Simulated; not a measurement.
A series of calculations on BNH₄ClF

## 1. Relaxation

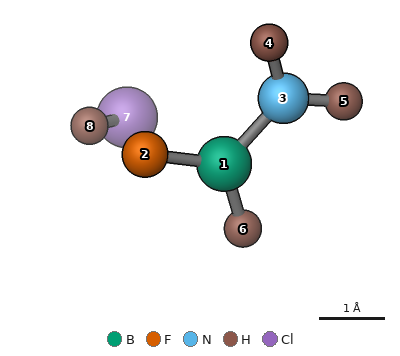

This is the input geometry for a relaxation of BNH$_{4}$ClF. Style: ball-and-stick. Shown at a tilt.

The run was meant to prepare an end point of a later path (reaction) calculation, from a guessed geometry; whether the relaxed structure still is that end point isn't judged here.

These are results of RKS PBE0/6-31G* in the program, not measurements.

Input file:
```yaml
crystal:
  periodic: [false, false, false]
  atoms:
    - { symbol: B, position_ang: [0.073591, -0.123259, -0.129213] }
    - { symbol: F, position_ang: [0.04531, -0.521017, 1.148631] }
    - { symbol: "N", position_ang: [1.281265, -0.183633, -0.82389] }
    - { symbol: H, position_ang: [2.148094, -0.484155, -0.401623] }
    - { symbol: H, position_ang: [1.367592, 0.113876, -1.782717] }
    - { symbol: H, position_ang: [-0.932635, 0.255714, -0.656226] }
    - { symbol: Cl, position_ang: [0.069559, 2.607141, 1.273756] }
    - { symbol: H, position_ang: [0.008824, 1.449632, 1.922881] }
basis:
  gaussian: { orbitals: "6-31G*" }
hamiltonian:
  xc: pbe0
relax:
  f_tol: 0.03
  max_steps: 50
```

Run as
```bash
dft run input.yaml --threads 1 --pin off --max-ram 2048MiB --backend cpu --events-out ev --progress --plain --runs-dir out
```

Question: Where does the relaxation end?

Answer: The atom that moves furthest after the best rigid fit is Cl7 (1.18 Å). Largest moves by element: Cl 1.18 Å, H 0.63 Å, F 0.59 Å, B 0.25 Å, N 0.20 Å. Some distances before and after: Cl7–H8 1.328 → 1.291 Å, B1–F2 1.339 → 1.354 Å, B1–N3 1.395 → 1.388 Å. Over 11 geometry steps the energy falls by 0.165 eV. Largest force component: 1 eV/Å at the start, 0.02 eV/Å at the end.

The structure at the end:

```xyz
8

B     0.0559   -0.1984   -0.3666
F    -0.0127    0.0329    0.9661
N     1.3041   -0.3203   -0.9622
H     2.1710   -0.2409   -0.4502
H     1.4158   -0.4898   -1.9493
H    -0.9643   -0.2867   -0.9827
Cl    0.1002    2.8943    2.4141
H    -0.0084    1.7233    1.8824
```

The end point in the same view:

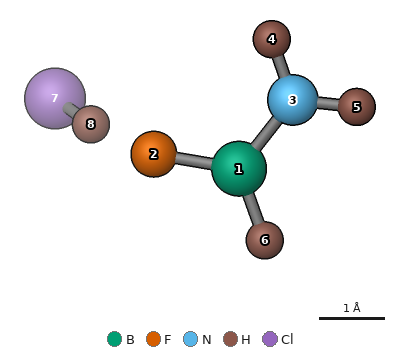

## 2. Relaxation

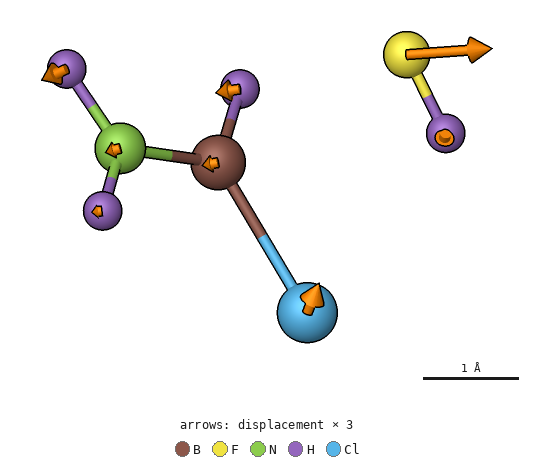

This is a relaxation of BNH4ClF. The starting structure is drawn; orange arrows show the displacements, magnified 3 times. The two geometries are superimposed by the best rigid fit.

The picture is a ball-and-stick view, seen at a tilt.

The run was meant to prepare an end point of a later path (reaction) calculation, from a guessed geometry; whether the relaxed structure still is that end point isn't judged here.

Level of theory: RKS PBE0/6-31G*. (no spin polarisation; force threshold 0.03 eV/Å; at most 50 steps)

> Describe the change and its energy.

The atom that moves furthest after the best rigid fit is the F atom (0.32 Å). Largest moves by element: F 0.32 Å, Cl 0.13 Å, H 0.11 Å, B 0.06 Å, N 0.06 Å. Among the contacts that change: B–Cl 1.838 → 1.797 Å, F–H 0.929 → 0.935 Å. After 6 accepted moves (7 points after the start) the energy has fallen by 5.14 kJ/mol. The largest force component goes from 0.69 to 0.028 eV/Å. The line search rejected the trial step at point 1 of the run, counted from 0. Cost: 14 s on 1 thread of Intel(R) Xeon(R) 6975P-C (Granite Rapids), with other jobs on the host, peak memory 0.17 GiB.

Limits of the set-up: the start holds two separate molecules, 2.5 Å apart at their closest, whose relative position is a soft coordinate and is computed without a dispersion correction.

## 3. Path

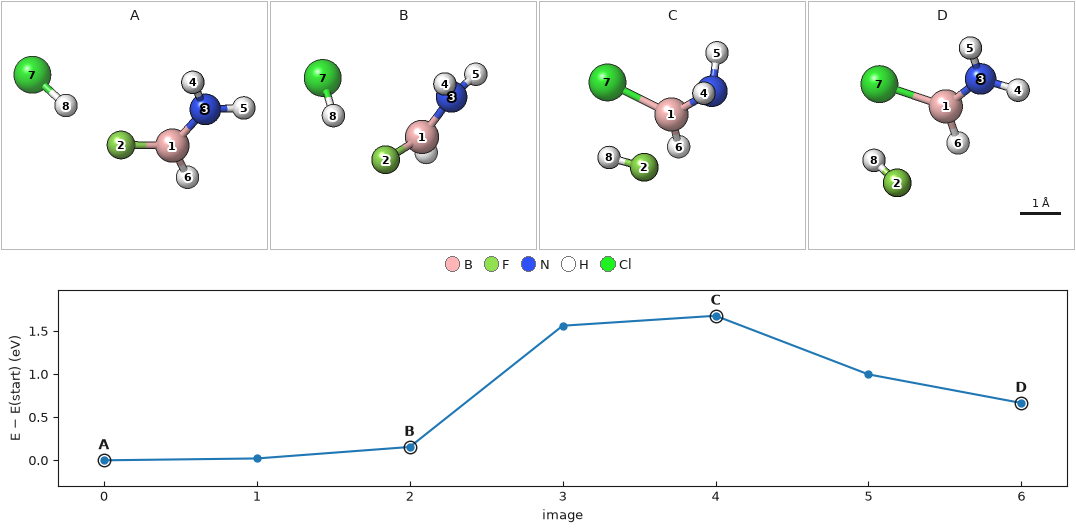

A nudged-elastic-band calculation for BNH4ClF. Images are numbered from 0 (start) to 6 (end). Frames A to D are images 0, 2, 4, 6. Style: ball-and-stick. Shown at a tilt.

All numbers below come from RKS PBE0/6-31G* in the program. Run with 5 movable images; climbing image; force threshold 0.05 eV/Å; iteration limit 60; starting path through a guess of the saddle point.

**Read off the barrier and say what moves.**

Breaking: B1–F2 (1.35 → 2.09 at the top → 2.88 Å), Cl7–H8 (1.29 → 2.43 at the top → 2.38 Å). Forming: B1–Cl7 (4.16 → 1.84 at the top → 1.80 Å), F2–H8 (1.92 → 0.94 at the top → 0.94 Å). The highest point, image 4, lies 1.68 eV above the start and 1.01 eV above the end; the end is at +0.67 eV relative to the start. The band is converged.

Cost: 2.6 min on 1 thread of Intel(R) Xeon(R) 6975P-C (Granite Rapids) (shared host), peak memory 0.15 GiB.
